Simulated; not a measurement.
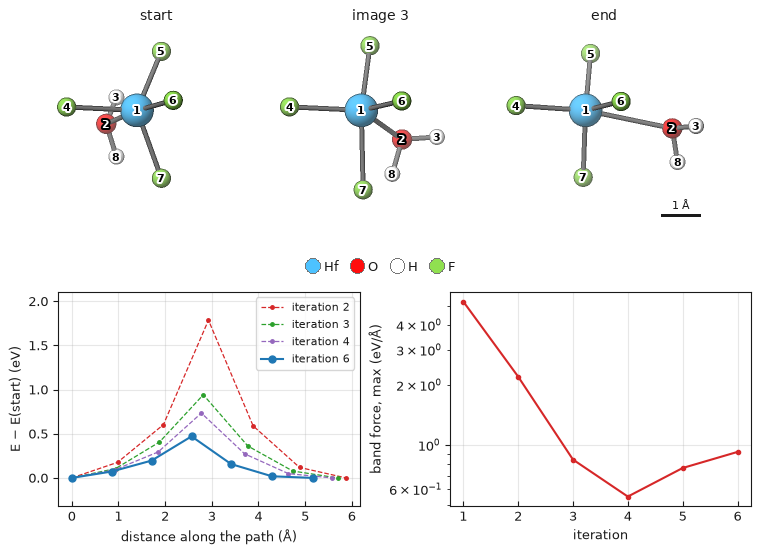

A search for the minimum-energy path of HfH2OF4 by the nudged elastic band. Images are numbered from 0 (start) to 6 (end). The plot follows the band through its iterations. Style: ball-and-stick. Shown from a free direction.

The calculation used an electronic-structure code, RKS PBE/def2-SVP. Settings: 5 movable images; climbing image; force threshold 0.05 eV/Å; iteration limit 6; starting path through a guess of the saddle point.

### Did the band converge, and can the barrier be trusted?

The result isn't final. The band hadn't converged when the run stopped after 6 iterations. The largest component of the band force went from 5.2 to 0.92 eV/Å. The barrier read from it is provisional: over the last two iterations the highest image moved from 0.73 eV to 0.47 eV. The iteration limit was low. The first iteration put the highest image at 3.00 eV. The barrier is about 0.47 eV in both directions, with image 3 at the top; the ends have the same energy.

Cost: 79 s on 2 threads of Arm Neoverse V2, with other jobs on the host, peak memory 0.16 GiB.
